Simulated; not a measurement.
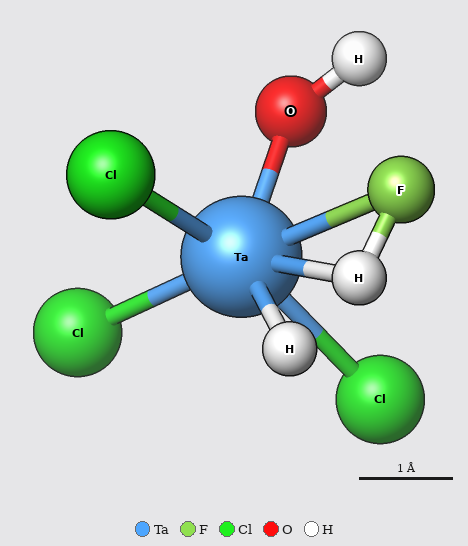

Fig. 1: The structure as given in the input (ball-and-stick view, seen at a tilt). Sticks mark near contacts.

TaH3Cl3OF: molecular dynamics (part 1 of 4)

System: TaH3Cl3OF.
Method: RKS PBE/def2-SVP.

It belongs to a series of runs on one base structure; here: dynamics from the highest image of the converged band.

**Input**
```yaml
crystal:
  periodic: [false, false, false]
  atoms:
    - { symbol: Ta, position_ang: [-0.341982, -0.446048, 0.25641] }
    - { symbol: F, position_ang: [1.62679, 0.660627, 0.472654] }
    - { symbol: Cl, position_ang: [-0.280205, -0.731147, 2.582101] }
    - { symbol: Cl, position_ang: [0.279075, -0.854523, -1.96596] }
    - { symbol: O, position_ang: [-0.863733, 1.355434, 0.142609] }
    - { symbol: H, position_ang: [-0.245752, 2.113428, 0.195894] }
    - { symbol: Cl, position_ang: [-2.288137, -1.664507, 0.054162] }
    - { symbol: H, position_ang: [1.262214, -1.423749, 0.474023] }
    - { symbol: H, position_ang: [1.74093, -0.453818, 0.507806] }
basis:
  gaussian: { orbitals: def2-SVP }
hamiltonian:
  xc: pbe
md:
  timestep: 0.5
  n_steps: 200
  ensemble: nve
  temperature: 100.0
  initial_velocities: maxwell_boltzmann
  seed: 2643
```

Launch command:
```bash
dft run input.yaml --threads 4 --pin off --max-ram 5120MiB --backend cpu --events-out ev --progress --plain --runs-dir out
```

**Log**
```
Engine: dft, x86_64-unknown-linux-gnu
Functional definition: PBE
  parameter kappa = 0.804
  parameter beta = 0.06672455060314922
  exchange = pbe_x(kappa = kappa, mu = beta*pi^2/3)
  correlation = pbe_c(beta = beta)
1354 factors; their error is unknown
mean field evaluation 1: about -43897.0488 eV, gradient 6.3e1 eV
mean field evaluation 2: about -43749.3967 eV, gradient 2.5e2 eV
mean field evaluation 4: about -43903.3999 eV, gradient 2.0e1 eV
mean field evaluation 8: about -43904.3519 eV, gradient 3.2e-1 eV
mean field evaluation 16: about -43904.2674 eV, gradient 1.5e-3 eV
mean field -43904.26738070 eV, -1613.4520668594 hartree, gradient 6.6e-5 eV, S^2 0.000000; 0 other end points of the search recorded, 0 dependent functions left out
the calculation of the forces begins
reference -43904.26744641 eV, -1613.4520692742 hartree; 42, 42 occupied and 87, 87 virtual orbitals, 1354 factors
md step     0: t =     0.00 fs  T =   100.0 K  F+E_penalty+E_count = -43904.26738070 eV  E_kin = 0.090482 eV  conserved = -43904.17689870 eV  (32 SCF iters)
these checks for a lower state are left out or cut short: starts, cluster_reference, orbital_swaps, neighbouring_geometries, increment
1354 factors; their error is unknown
mean field -43904.26713730 eV, -1613.4520579146 hartree, gradient 1.0e-5 eV, S^2 0.000000; 0 other end points of the search recorded, 0 dependent functions left out
the calculation of the forces begins
reference -43904.26720302 eV, -1613.4520603297 hartree; 42, 42 occupied and 87, 87 virtual orbitals, 1354 factors
md step     1: t =     0.50 fs  T =    99.7 K  F+E_penalty+E_count = -43904.26713730 eV  E_kin = 0.090236 eV  conserved = -43904.17690154 eV  (34 SCF iters)
[... from here on the SCF iterations and repeated set-up lines of each step are left out, up to the last step ...]
md step     2: t =     1.00 fs  T =    98.6 K  F+E_penalty+E_count = -43904.26611890 eV  E_kin = 0.089219 eV  conserved = -43904.17689999 eV  (34 SCF iters)
md step     3: t =     1.50 fs  T =    96.7 K  F+E_penalty+E_count = -43904.26436458 eV  E_kin = 0.087471 eV  conserved = -43904.17689391 eV  (34 SCF iters)
md step     4: t =     2.00 fs  T =    94.1 K  F+E_penalty+E_count = -43904.26198367 eV  E_kin = 0.085100 eV  conserved = -43904.17688416 eV  (34 SCF iters)
md step     5: t =     2.50 fs  T =    90.9 K  F+E_penalty+E_count = -43904.25914571 eV  E_kin = 0.082274 eV  conserved = -43904.17687137 eV  (34 SCF iters)
md step     6: t =     3.00 fs  T =    87.5 K  F+E_penalty+E_count = -43904.25606487 eV  E_kin = 0.079208 eV  conserved = -43904.17685704 eV  (34 SCF iters)
md step     7: t =     3.50 fs  T =    84.1 K  F+E_penalty+E_count = -43904.25297738 eV  E_kin = 0.076135 eV  conserved = -43904.17684263 eV  (35 SCF iters)
md step     8: t =     4.00 fs  T =    81.0 K  F+E_penalty+E_count = -43904.25011799 eV  E_kin = 0.073288 eV  conserved = -43904.17682960 eV  (34 SCF iters)
md step     9: t =     4.50 fs  T =    78.3 K  F+E_penalty+E_count = -43904.24769706 eV  E_kin = 0.070878 eV  conserved = -43904.17681925 eV  (34 SCF iters)
md step    10: t =     5.00 fs  T =    76.3 K  F+E_penalty+E_count = -43904.24588011 eV  E_kin = 0.069068 eV  conserved = -43904.17681261 eV  (34 SCF iters)
md step    11: t =     5.50 fs  T =    75.1 K  F+E_penalty+E_count = -43904.24477220 eV  E_kin = 0.067961 eV  conserved = -43904.17681105 eV  (33 SCF iters)
md step    12: t =     6.00 fs  T =    74.7 K  F+E_penalty+E_count = -43904.24440435 eV  E_kin = 0.067591 eV  conserved = -43904.17681370 eV  (34 SCF iters)
md step    13: t =     6.50 fs  T =    75.1 K  F+E_penalty+E_count = -43904.24473262 eV  E_kin = 0.067912 eV  conserved = -43904.17682096 eV  (34 SCF iters)
md step    14: t =     7.00 fs  T =    76.0 K  F+E_penalty+E_count = -43904.24563889 eV  E_kin = 0.068807 eV  conserved = -43904.17683193 eV  (34 SCF iters)
md step    15: t =     7.50 fs  T =    77.5 K  F+E_penalty+E_count = -43904.24694455 eV  E_kin = 0.070099 eV  conserved = -43904.17684552 eV  (34 SCF iters)
md step    16: t =     8.00 fs  T =    79.1 K  F+E_penalty+E_count = -43904.24843107 eV  E_kin = 0.071571 eV  conserved = -43904.17685980 eV  (34 SCF iters)
md step    17: t =     8.50 fs  T =    80.7 K  F+E_penalty+E_count = -43904.24986941 eV  E_kin = 0.072996 eV  conserved = -43904.17687301 eV  (34 SCF iters)
md step    18: t =     9.00 fs  T =    82.0 K  F+E_penalty+E_count = -43904.25105044 eV  E_kin = 0.074168 eV  conserved = -43904.17688275 eV  (33 SCF iters)
md step    19: t =     9.50 fs  T =    82.8 K  F+E_penalty+E_count = -43904.25181609 eV  E_kin = 0.074928 eV  conserved = -43904.17688792 eV  (33 SCF iters)
md step    20: t =    10.00 fs  T =    83.1 K  F+E_penalty+E_count = -43904.25208007 eV  E_kin = 0.075192 eV  conserved = -43904.17688786 eV  (34 SCF iters)
md step    21: t =    10.50 fs  T =    82.8 K  F+E_penalty+E_count = -43904.25183847 eV  E_kin = 0.074956 eV  conserved = -43904.17688275 eV  (33 SCF iters)
md step    22: t =    11.00 fs  T =    82.1 K  F+E_penalty+E_count = -43904.25116706 eV  E_kin = 0.074294 eV  conserved = -43904.17687349 eV  (34 SCF iters)
md step    23: t =    11.50 fs  T =    81.1 K  F+E_penalty+E_count = -43904.25020769 eV  E_kin = 0.073346 eV  conserved = -43904.17686171 eV  (33 SCF iters)
md step    24: t =    12.00 fs  T =    79.9 K  F+E_penalty+E_count = -43904.24914566 eV  E_kin = 0.072297 eV  conserved = -43904.17684841 eV  (33 SCF iters)
md step    25: t =    12.50 fs  T =    78.9 K  F+E_penalty+E_count = -43904.24818673 eV  E_kin = 0.071351 eV  conserved = -43904.17683539 eV  (33 SCF iters)
md step    26: t =    13.00 fs  T =    78.1 K  F+E_penalty+E_count = -43904.24753200 eV  E_kin = 0.070708 eV  conserved = -43904.17682396 eV  (33 SCF iters)
md step    27: t =    13.50 fs  T =    78.0 K  F+E_penalty+E_count = -43904.24735710 eV  E_kin = 0.070542 eV  conserved = -43904.17681529 eV  (33 SCF iters)
md step    28: t =    14.00 fs  T =    78.5 K  F+E_penalty+E_count = -43904.24779405 eV  E_kin = 0.070984 eV  conserved = -43904.17681046 eV  (33 SCF iters)
md step    29: t =    14.50 fs  T =    79.7 K  F+E_penalty+E_count = -43904.24891564 eV  E_kin = 0.072105 eV  conserved = -43904.17681103 eV  (33 SCF iters)
md step    30: t =    15.00 fs  T =    81.7 K  F+E_penalty+E_count = -43904.25071817 eV  E_kin = 0.073901 eV  conserved = -43904.17681702 eV  (33 SCF iters)
md step    31: t =    15.50 fs  T =    84.3 K  F+E_penalty+E_count = -43904.25311072 eV  E_kin = 0.076281 eV  conserved = -43904.17682969 eV  (33 SCF iters)
md step    32: t =    16.00 fs  T =    87.4 K  F+E_penalty+E_count = -43904.25590457 eV  E_kin = 0.079056 eV  conserved = -43904.17684903 eV  (34 SCF iters)
md step    33: t =    16.50 fs  T =    90.6 K  F+E_penalty+E_count = -43904.25881819 eV  E_kin = 0.081945 eV  conserved = -43904.17687352 eV  (34 SCF iters)
md step    34: t =    17.00 fs  T =    93.5 K  F+E_penalty+E_count = -43904.26150495 eV  E_kin = 0.084605 eV  conserved = -43904.17689949 eV  (34 SCF iters)
md step    35: t =    17.50 fs  T =    95.8 K  F+E_penalty+E_count = -43904.26361357 eV  E_kin = 0.086693 eV  conserved = -43904.17692082 eV  (33 SCF iters)
md step    36: t =    18.00 fs  T =    97.2 K  F+E_penalty+E_count = -43904.26488357 eV  E_kin = 0.087954 eV  conserved = -43904.17692966 eV  (34 SCF iters)
md step    37: t =    18.50 fs  T =    97.6 K  F+E_penalty+E_count = -43904.26526301 eV  E_kin = 0.088344 eV  conserved = -43904.17691863 eV  (34 SCF iters)
md step    38: t =    19.00 fs  T =    97.4 K  F+E_penalty+E_count = -43904.26501292 eV  E_kin = 0.088128 eV  conserved = -43904.17688456 eV  (33 SCF iters)
md step    39: t =    19.50 fs  T =    97.2 K  F+E_penalty+E_count = -43904.26474219 eV  E_kin = 0.087910 eV  conserved = -43904.17683216 eV  (34 SCF iters)
md step    40: t =    20.00 fs  T =    97.9 K  F+E_penalty+E_count = -43904.26531807 eV  E_kin = 0.088541 eV  conserved = -43904.17677673 eV  (34 SCF iters)
md step    41: t =    20.50 fs  T =   100.5 K  F+E_penalty+E_count = -43904.26763081 eV  E_kin = 0.090892 eV  conserved = -43904.17673856 eV  (33 SCF iters)
md step    42: t =    21.00 fs  T =   105.6 K  F+E_penalty+E_count = -43904.27228025 eV  E_kin = 0.095545 eV  conserved = -43904.17673512 eV  (34 SCF iters)
md step    43: t =    21.50 fs  T =   113.3 K  F+E_penalty+E_count = -43904.27931622 eV  E_kin = 0.102545 eV  conserved = -43904.17677086 eV  (34 SCF iters)
md step    44: t =    22.00 fs  T =   123.1 K  F+E_penalty+E_count = -43904.28817760 eV  E_kin = 0.111344 eV  conserved = -43904.17683366 eV  (33 SCF iters)
md step    45: t =    22.50 fs  T =   133.7 K  F+E_penalty+E_count = -43904.29788057 eV  E_kin = 0.120980 eV  conserved = -43904.17690040 eV  (34 SCF iters)
md step    46: t =    23.00 fs  T =   144.1 K  F+E_penalty+E_count = -43904.30737412 eV  E_kin = 0.130426 eV  conserved = -43904.17694766 eV  (34 SCF iters)
md step    47: t =    23.50 fs  T =   153.6 K  F+E_penalty+E_count = -43904.31590198 eV  E_kin = 0.138941 eV  conserved = -43904.17696126 eV  (33 SCF iters)
md step    48: t =    24.00 fs  T =   161.7 K  F+E_penalty+E_count = -43904.32322987 eV  E_kin = 0.146291 eV  conserved = -43904.17693912 eV  (34 SCF iters)
md step    49: t =    24.50 fs  T =   168.9 K  F+E_penalty+E_count = -43904.32968509 eV  E_kin = 0.152796 eV  conserved = -43904.17688932 eV  (34 SCF iters)
md step    50: t =    25.00 fs  T =   176.0 K  F+E_penalty+E_count = -43904.33603572 eV  E_kin = 0.159210 eV  conserved = -43904.17682564 eV  (35 SCF iters)
md step    51: t =    25.50 fs  T =   184.0 K  F+E_penalty+E_count = -43904.34327533 eV  E_kin = 0.166512 eV  conserved = -43904.17676361 eV  (35 SCF iters)
md step    52: t =    26.00 fs  T =   194.1 K  F+E_penalty+E_count = -43904.35237582 eV  E_kin = 0.175658 eV  conserved = -43904.17671783 eV  (35 SCF iters)
md step    53: t =    26.50 fs  T =   207.1 K  F+E_penalty+E_count = -43904.36405214 eV  E_kin = 0.187350 eV  conserved = -43904.17670166 eV  (35 SCF iters)
md step    54: t =    27.00 fs  T =   223.1 K  F+E_penalty+E_count = -43904.37856097 eV  E_kin = 0.201837 eV  conserved = -43904.17672385 eV  (34 SCF iters)
md step    55: t =    27.50 fs  T =   241.8 K  F+E_penalty+E_count = -43904.39556634 eV  E_kin = 0.218779 eV  conserved = -43904.17678746 eV  (34 SCF iters)
md step    56: t =    28.00 fs  T =   262.2 K  F+E_penalty+E_count = -43904.41411057 eV  E_kin = 0.237226 eV  conserved = -43904.17688495 eV  (33 SCF iters)
md step    57: t =    28.50 fs  T =   282.7 K  F+E_penalty+E_count = -43904.43276152 eV  E_kin = 0.255769 eV  conserved = -43904.17699233 eV  (34 SCF iters)
md step    58: t =    29.00 fs  T =   301.7 K  F+E_penalty+E_count = -43904.45000997 eV  E_kin = 0.272942 eV  conserved = -43904.17706817 eV  (34 SCF iters)
md step    59: t =    29.50 fs  T =   318.1 K  F+E_penalty+E_count = -43904.46491397 eV  E_kin = 0.287850 eV  conserved = -43904.17706445 eV  (34 SCF iters)
md step    60: t =    30.00 fs  T =   332.5 K  F+E_penalty+E_count = -43904.47779374 eV  E_kin = 0.300836 eV  conserved = -43904.17695747 eV  (34 SCF iters)
md step    61: t =    30.50 fs  T =   346.7 K  F+E_penalty+E_count = -43904.49051567 eV  E_kin = 0.313732 eV  conserved = -43904.17678365 eV  (34 SCF iters)
md step    62: t =    31.00 fs  T =   363.9 K  F+E_penalty+E_count = -43904.50586656 eV  E_kin = 0.329224 eV  conserved = -43904.17664241 eV  (34 SCF iters)
md step    63: t =    31.50 fs  T =   386.2 K  F+E_penalty+E_count = -43904.52603334 eV  E_kin = 0.349397 eV  conserved = -43904.17663650 eV  (34 SCF iters)
md step    64: t =    32.00 fs  T =   413.7 K  F+E_penalty+E_count = -43904.55109795 eV  E_kin = 0.374313 eV  conserved = -43904.17678486 eV  (33 SCF iters)
md step    65: t =    32.50 fs  T =   444.0 K  F+E_penalty+E_count = -43904.57878326 eV  E_kin = 0.401783 eV  conserved = -43904.17700054 eV  (34 SCF iters)
md step    66: t =    33.00 fs  T =   473.7 K  F+E_penalty+E_count = -43904.60576115 eV  E_kin = 0.428602 eV  conserved = -43904.17715898 eV  (34 SCF iters)
md step    67: t =    33.50 fs  T =   499.9 K  F+E_penalty+E_count = -43904.62953361 eV  E_kin = 0.452348 eV  conserved = -43904.17718596 eV  (34 SCF iters)
md step    68: t =    34.00 fs  T =   522.2 K  F+E_penalty+E_count = -43904.64959878 eV  E_kin = 0.472511 eV  conserved = -43904.17708819 eV  (33 SCF iters)
md step    69: t =    34.50 fs  T =   542.1 K  F+E_penalty+E_count = -43904.66740600 eV  E_kin = 0.490480 eV  conserved = -43904.17692610 eV  (33 SCF iters)
md step    70: t =    35.00 fs  T =   562.2 K  F+E_penalty+E_count = -43904.68545139 eV  E_kin = 0.508678 eV  conserved = -43904.17677357 eV  (33 SCF iters)
md step    71: t =    35.50 fs  T =   585.1 K  F+E_penalty+E_count = -43904.70611962 eV  E_kin = 0.529428 eV  conserved = -43904.17669157 eV  (33 SCF iters)
md step    72: t =    36.00 fs  T =   612.3 K  F+E_penalty+E_count = -43904.73070663 eV  E_kin = 0.553990 eV  conserved = -43904.17671664 eV  (34 SCF iters)
md step    73: t =    36.50 fs  T =   643.2 K  F+E_penalty+E_count = -43904.75883864 eV  E_kin = 0.581985 eV  conserved = -43904.17685377 eV  (33 SCF iters)
md step    74: t =    37.00 fs  T =   675.7 K  F+E_penalty+E_count = -43904.78841856 eV  E_kin = 0.611351 eV  conserved = -43904.17706763 eV  (33 SCF iters)
md step    75: t =    37.50 fs  T =   706.2 K  F+E_penalty+E_count = -43904.81623403 eV  E_kin = 0.638959 eV  conserved = -43904.17727479 eV  (33 SCF iters)
md step    76: t =    38.00 fs  T =   731.6 K  F+E_penalty+E_count = -43904.83928923 eV  E_kin = 0.661928 eV  conserved = -43904.17736170 eV  (34 SCF iters)
md step    77: t =    38.50 fs  T =   750.7 K  F+E_penalty+E_count = -43904.85653609 eV  E_kin = 0.679290 eV  conserved = -43904.17724589 eV  (34 SCF iters)
md step    78: t =    39.00 fs  T =   766.0 K  F+E_penalty+E_count = -43904.87001876 eV  E_kin = 0.693051 eV  conserved = -43904.17696798 eV  (34 SCF iters)
md step    79: t =    39.50 fs  T =   781.8 K  F+E_penalty+E_count = -43904.88410719 eV  E_kin = 0.707385 eV  conserved = -43904.17672181 eV  (32 SCF iters)
md step    80: t =    40.00 fs  T =   802.2 K  F+E_penalty+E_count = -43904.90255781 eV  E_kin = 0.725841 eV  conserved = -43904.17671676 eV  (33 SCF iters)
md step    81: t =    40.50 fs  T =   827.2 K  F+E_penalty+E_count = -43904.92545527 eV  E_kin = 0.748480 eV  conserved = -43904.17697551 eV  (33 SCF iters)
md step    82: t =    41.00 fs  T =   852.8 K  F+E_penalty+E_count = -43904.94890471 eV  E_kin = 0.771598 eV  conserved = -43904.17730625 eV  (33 SCF iters)
md step    83: t =    41.50 fs  T =   873.5 K  F+E_penalty+E_count = -43904.96785126 eV  E_kin = 0.790364 eV  conserved = -43904.17748722 eV  (33 SCF iters)
md step    84: t =    42.00 fs  T =   886.3 K  F+E_penalty+E_count = -43904.97940635 eV  E_kin = 0.801966 eV  conserved = -43904.17744078 eV  (32 SCF iters)
md step    85: t =    42.50 fs  T =   891.8 K  F+E_penalty+E_count = -43904.98414582 eV  E_kin = 0.806909 eV  conserved = -43904.17723646 eV  (32 SCF iters)
md step    86: t =    43.00 fs  T =   893.2 K  F+E_penalty+E_count = -43904.98515430 eV  E_kin = 0.808152 eV  conserved = -43904.17700279 eV  (33 SCF iters)
md step    87: t =    43.50 fs  T =   894.3 K  F+E_penalty+E_count = -43904.98606633 eV  E_kin = 0.809216 eV  conserved = -43904.17685050 eV  (33 SCF iters)
md step    88: t =    44.00 fs  T =   897.9 K  F+E_penalty+E_count = -43904.98929873 eV  E_kin = 0.812458 eV  conserved = -43904.17684110 eV  (31 SCF iters)
md step    89: t =    44.50 fs  T =   904.1 K  F+E_penalty+E_count = -43904.99503508 eV  E_kin = 0.818053 eV  conserved = -43904.17698198 eV  (32 SCF iters)
md step    90: t =    45.00 fs  T =   910.6 K  F+E_penalty+E_count = -43905.00111036 eV  E_kin = 0.823887 eV  conserved = -43904.17722300 eV  (32 SCF iters)
md step    91: t =    45.50 fs  T =   913.3 K  F+E_penalty+E_count = -43905.00384506 eV  E_kin = 0.826388 eV  conserved = -43904.17745702 eV  (31 SCF iters)
md step    92: t =    46.00 fs  T =   908.7 K  F+E_penalty+E_count = -43904.99977389 eV  E_kin = 0.822231 eV  conserved = -43904.17754319 eV  (31 SCF iters)
md step    93: t =    46.50 fs  T =   895.7 K  F+E_penalty+E_count = -43904.98780128 eV  E_kin = 0.810415 eV  conserved = -43904.17738631 eV  (32 SCF iters)
md step    94: t =    47.00 fs  T =   877.0 K  F+E_penalty+E_count = -43904.97053972 eV  E_kin = 0.793496 eV  conserved = -43904.17704375 eV  (32 SCF iters)
md step    95: t =    47.50 fs  T =   858.2 K  F+E_penalty+E_count = -43904.95328794 eV  E_kin = 0.776538 eV  conserved = -43904.17674967 eV  (32 SCF iters)
md step    96: t =    48.00 fs  T =   844.1 K  F+E_penalty+E_count = -43904.94051227 eV  E_kin = 0.763777 eV  conserved = -43904.17673550 eV  (31 SCF iters)
md step    97: t =    48.50 fs  T =   834.9 K  F+E_penalty+E_count = -43904.93246901 eV  E_kin = 0.755469 eV  conserved = -43904.17699997 eV  (31 SCF iters)
md step    98: t =    49.00 fs  T =   826.6 K  F+E_penalty+E_count = -43904.92522482 eV  E_kin = 0.747915 eV  conserved = -43904.17731031 eV  (31 SCF iters)
md step    99: t =    49.50 fs  T =   814.1 K  F+E_penalty+E_count = -43904.91406130 eV  E_kin = 0.736629 eV  conserved = -43904.17743263 eV  (31 SCF iters)
md step   100: t =    50.00 fs  T =   795.4 K  F+E_penalty+E_count = -43904.89699427 eV  E_kin = 0.719684 eV  conserved = -43904.17731029 eV  (31 SCF iters)
md step   101: t =    50.50 fs  T =   772.2 K  F+E_penalty+E_count = -43904.87577703 eV  E_kin = 0.698737 eV  conserved = -43904.17704052 eV  (31 SCF iters)
md step   102: t =    51.00 fs  T =   749.1 K  F+E_penalty+E_count = -43904.85452616 eV  E_kin = 0.677760 eV  conserved = -43904.17676614 eV  (31 SCF iters)
md step   103: t =    51.50 fs  T =   730.4 K  F+E_penalty+E_count = -43904.83751852 eV  E_kin = 0.660920 eV  conserved = -43904.17659857 eV  (31 SCF iters)
md step   104: t =    52.00 fs  T =   719.3 K  F+E_penalty+E_count = -43904.82739605 eV  E_kin = 0.650804 eV  conserved = -43904.17659177 eV  (31 SCF iters)
md step   105: t =    52.50 fs  T =   715.6 K  F+E_penalty+E_count = -43904.82426910 eV  E_kin = 0.647529 eV  conserved = -43904.17674056 eV  (31 SCF iters)
md step   106: t =    53.00 fs  T =   717.1 K  F+E_penalty+E_count = -43904.82580675 eV  E_kin = 0.648828 eV  conserved = -43904.17697917 eV  (31 SCF iters)
md step   107: t =    53.50 fs  T =   719.6 K  F+E_penalty+E_count = -43904.82832448 eV  E_kin = 0.651139 eV  conserved = -43904.17718551 eV  (30 SCF iters)
```

Time and hardware: the PBE/def2-SVP dynamics run behind this (9 atoms in its input) took 9.7 min of wall time on 4 threads of AMD EPYC 7R43 (Zen 3), with a peak memory of 0.23 GiB. The host was shared, and the program was a development build.
